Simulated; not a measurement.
Single-point calculation of YW3

System: YW3 (Fm-3m, 4 atoms in the cell).
Method: DFT PBE, scalar-relativistic, plane waves, PAW, no spin polarisation.

The structure was made by swapping elements on the sites of another compound; it need not be a known phase. It belongs to a series of runs on one base structure; here: BiF3 (D0_3) type (Fm-3m, No. 225). Figures and captions count atoms from 1; the log counts them from 0 in places.

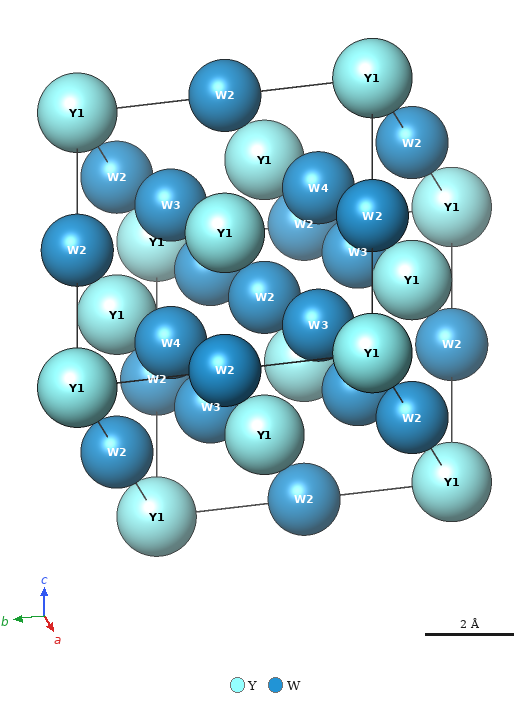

Figure 1. The input geometry (spheres-only view of the cell 4 times as large as that of the calculation, set on its symmetry axes, seen at an oblique angle; atoms are numbered from 1 in the order of the input).

**Key numbers**

- outcome: converged
- space group (tolerance 0.01 Å): Fm-3m (225)
- electrons treated: 53
- free energy: −34999.9067 eV
- Fermi energy: 15.232 eV
- gap on the k-point mesh: none (metallic)
- pressure: −22.41 GPa
- largest force (length of the vector): under 0.001 eV/Å
- hardware: 1 thread of Arm Neoverse V2, 24 GiB of memory available, shared host
- wall time: 1.2 s
- peak memory: 0.32 GiB

Spin–orbit coupling is left out, which matters for W. The cell is under a tension of 22 GPa at this level, so it is not at its equilibrium volume.

**Input**
```yaml
crystal:
  lattice:
    - [0.0, 3.4952810638, 3.4952810638]
    - [3.4952810638, 0.0, 3.4952810638]
    - [3.4952810638, 3.4952810638, 0.0]
  atoms:
    - { symbol: "Y", position: [0.0, 0.0, 0.0] }
    - { symbol: W, position: [0.5, 0.5, 0.5] }
    - { symbol: W, position: [0.25, 0.25, 0.25] }
    - { symbol: W, position: [0.75, 0.75, 0.75] }
basis:
  ecutwfc: 420
kpoints:
  mp_grid: { grid: [4, 4, 4] }
hamiltonian:
  xc: pbe
scf:
  occupations: { method: gaussian, width: 0.1 }
  lower_state_search: "off"
output:
  forces: true
  stress: true
  eigenvalues: true
```

Launch command:
```bash
dft run input.yaml --threads 1 --pin off --max-ram 2560MiB --backend cpu --events-out ev --progress --plain --runs-dir out
```

**Log**
```
Engine: dft, aarch64-unknown-linux-gnu
Pseudopotentials: kind: paw
Pseudopotential: Y, paw, valence charge 11, recommended cutoff 420 eV (normal), Y.paw
Pseudopotential: W, paw, valence charge 14, recommended cutoff 420 eV (normal), W.paw
Functional definition: PBE
  parameter kappa = 0.804
  parameter beta = 0.06672455060314922
  exchange = pbe_x(kappa = kappa, mu = beta*pi^2/3)
  correlation = pbe_c(beta = beta)
Crystal: 4 atoms, lattice volume = 85.404 Å³
Basis set: ecut = 420 eV, 1687 PW (Γ), exchange–correlation on 72×72×72 points (8 copies of the dense FFT grid, shifted against one another)
Bands: 32, of which v1, the nominal top of the filled ones, is band 27 counted from 1 (26 counted from 0)
Symmetry: 48 space group operations
Space group: Fm-3m (ITA 225), of the structure as read, at distance tolerance 4.4e-5 Å
k-points: 8 of 64
Non-local potential: Y, projectors of the file, l = 0: 3, l = 1: 2, l = 2: 2, l = 3: 1
Non-local potential: W, projectors of the file, l = 0: 3, l = 1: 2, l = 2: 2, l = 3: 1
PAW form: soft (Blöchl's): semilocal exchange-correlation on the pseudo side does not see the compensation charge
PAW one-centre angular grid: Y, 590 points (default); XC on 64 Gauss nodes
PAW one-centre angular grid: W, 590 points (default); XC on 64 Gauss nodes
Initial density: superposition of atomic densities (neutral atoms: chi_scale 0, normalization atom), corrected by the library's trained network
Initial wavefunctions: pseudopotential atomic-orbital guess
Functional: x = pbe(κ = 0.804, μ = 0.2195149727645171), c = pbe(β = 0.06672455060314922)
SCF iter   1: F=—  HF=-34999.921757 eV  |F-HF|=—  |Δ(HF+E_count)|=         —  Δρ=8.16e-3  dr2=1.12e-1  ethr=1.77e-3  ⟨swp⟩=4.2  Hψ=988  notcnv=0
preconditioner: auto → Kerker (q_TF=auto, 2.520 Å⁻¹)  [metal: Δε(μ)=0.044 eV  Ē_g=3.450 eV  σ=0.100 eV  W_gap=0.24  n_scr=14 (ndim 8)  ℏωp=18.4 eV  f_vac=0.000  D(μ)=7.75/eV (n_scr^D=112)]
SCF iter   2: F=—  HF=-34999.908856 eV  |F-HF|=—  |Δ(HF+E_count)|=   1.29e-2  Δρ=3.66e-3  dr2=1.89e-2  ethr=2.12e-4  ⟨swp⟩=1.0  Hψ=320  notcnv=0
SCF iter   3: F=—  HF=-34999.906640 eV  |F-HF|=—  |Δ(HF+E_count)|=   2.22e-3  Δρ=5.77e-4  dr2=1.09e-4  ethr=3.56e-5  ⟨swp⟩=2.0  Hψ=312  notcnv=0
SCF iter   4: F=—  HF=-34999.906697 eV  |F-HF|=—  |Δ(HF+E_count)|=   5.63e-5  Δρ=7.82e-5  dr2=3.59e-6  ethr=2.07e-7  ⟨swp⟩=2.2  Hψ=392  notcnv=0
SCF iter   5: F=—  HF=-34999.906703 eV  |F-HF|=—  |Δ(HF+E_count)|=   6.14e-6  Δρ=1.30e-5  dr2=1.52e-7  ethr=6.77e-9  ⟨swp⟩=2.0  Hψ=370  notcnv=0
SCF iter   6: F=-34999.906703 eV  HF=-34999.906703 eV  |F-HF|=1.89e-10  |Δ(HF+E_count)|=   2.75e-9  Δρ=2.99e-6  dr2=4.51e-9  ethr=1.89e-10  ⟨swp⟩=6.8  Hψ=912  notcnv=0
SCF 1 converged in 6 iterations: F = -34999.906703 eV  dr2 = 4.51e-9
  greatest PAW one-centre occupation: 1.000 electrons in one spin orbital (limit 2), on the W atom at site 1 (counted from 0), in its partial waves of l = 0
```

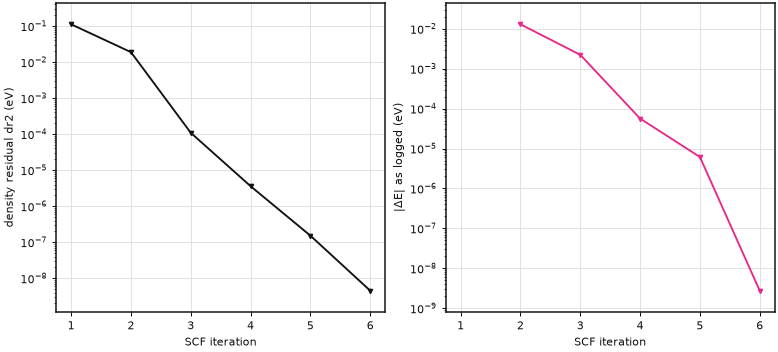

Figure 2. Convergence of the self-consistent field: density residual dr2 and size of the energy change against the SCF iteration. The residual falls at every step.

```
SCF converged after 6 iterations
Free energy (F): -34999.906703 eV
Harris-Foulkes:  -34999.906703 eV  (|F-HF|=1.89e-10)
Internal energy: -34999.866018 eV  (E = F + TS)
E sigma→0 (E₀):  -34999.886360 eV
Entropy (-TS):   -0.040685 eV (-10.171 meV/atom)
Fermi energy:    15.232301 eV
--- Per-component energies (eV) ---
  E_band       = -568.229072
  E_kinetic    = 1632.149548
  E_local      = -2914.316583  (includes V_loc(G=0)·N_el)
  E_nonlocal   = 53.251382
  E_hartree    = 995.139679
  E_xc         = -964.478208
  E_vxc        = -902.720125  (∫ρ·V_xc dr)
  E_paw        = -28511.670582  (= ΣΔE_a)
  E_vpaw       = -426.874126  (= ΣTr[D̂ρ^β])
  E_aug_tail   = -0.000172  (compensation charges beyond the density's cutoff)
  E_ewald      = -5289.941082
  E_smearing   = -0.040685  (= −TS)
  E_closure    = 0.000000  (closes the sum)
  Σ components = -34999.906703   (vs F -34999.906703, Δ=0.00e0)
--- Forces (eV/Å), atoms counted from 1 ---
  atom   1  Y     -0.00000000     0.00000000    -0.00000000
  atom   2  W      0.00000000    -0.00000000    -0.00000000
  atom   3  W      0.00000000     0.00000000    -0.00000000
  atom   4  W      0.00000000    -0.00000000     0.00000000
  max |Σ_I F_I| component: 6.48e-17 eV/Å
--- Stress (GPa, compression-positive) ---
      -22.406147       0.000000      -0.000000
       -0.000000     -22.406147      -0.000000
       -0.000000       0.000000     -22.406147
  P = ⅓ Tr σ = -22.4061 GPa (-224.061 kbar)
--- Band table (eV; the first three rows and the last of 8) ---
  k-point 0: bands = ["-58.6397", "-58.5365", "-58.5356", "-25.8910", "-22.8389", "-22.8389", "-22.8389", "-22.7355", "-22.7355", "-22.7355", "-22.5889", "-22.5889", "-22.5889", "-6.0243", "-6.0243", "-6.0243", "8.3628", "12.0939", "12.0939", "13.8995", "13.8995", "13.8995", "13.9093", "13.9093", "13.9093", "15.6575", "15.6575", "15.6575", "17.4555", "17.4555", "17.8537", "17.8537"]
  k-point 1: bands = ["-58.6380", "-58.5375", "-58.5364", "-25.8943", "-22.8575", "-22.8575", "-22.8495", "-22.7196", "-22.7196", "-22.6919", "-22.6179", "-22.5863", "-22.5863", "-6.0364", "-6.0236", "-6.0236", "9.1723", "12.5860", "12.5860", "12.9984", "13.4079", "13.6677", "13.6677", "14.1432", "14.1432", "15.2523", "15.2523", "16.0571", "17.3174", "17.3174", "17.3395", "17.8259"]
  k-point 2: bands = ["-58.6362", "-58.5384", "-58.5372", "-25.8977", "-22.8723", "-22.8723", "-22.8307", "-22.7081", "-22.7081", "-22.7079", "-22.6169", "-22.5832", "-22.5832", "-6.0475", "-6.0230", "-6.0230", "10.8458", "11.5018", "13.3240", "13.4836", "13.4836", "13.7531", "13.7531", "13.9252", "13.9252", "14.3488", "14.5028", "14.5028", "17.3045", "17.3045", "17.7679", "17.7679"]
  k-point 7: bands = ["-58.6350", "-58.5384", "-58.5384", "-25.8996", "-22.9042", "-22.8486", "-22.8486", "-22.7472", "-22.6683", "-22.6683", "-22.6093", "-22.6093", "-22.5764", "-6.0356", "-6.0356", "-6.0195", "11.4788", "11.6602", "11.6602", "12.6251", "14.0122", "14.1250", "14.1250", "14.6232", "14.6232", "14.6836", "14.9990", "15.0476", "16.9342", "17.0353", "17.0353", "17.1656"]
```

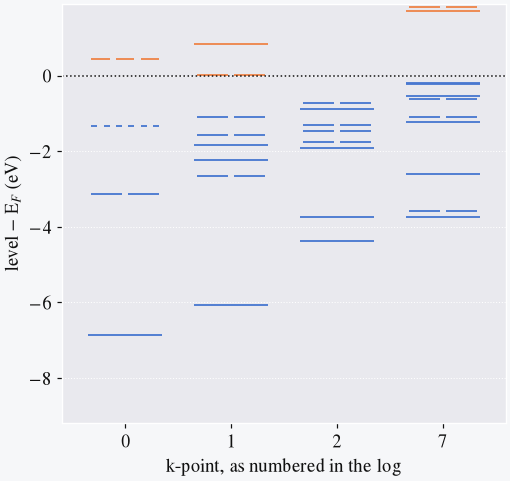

Figure 3. Kohn–Sham levels near the Fermi level (dotted) at the few k-points that the log prints; levels within 0.02 eV of each other stand side by side. The system is metallic on the full mesh.
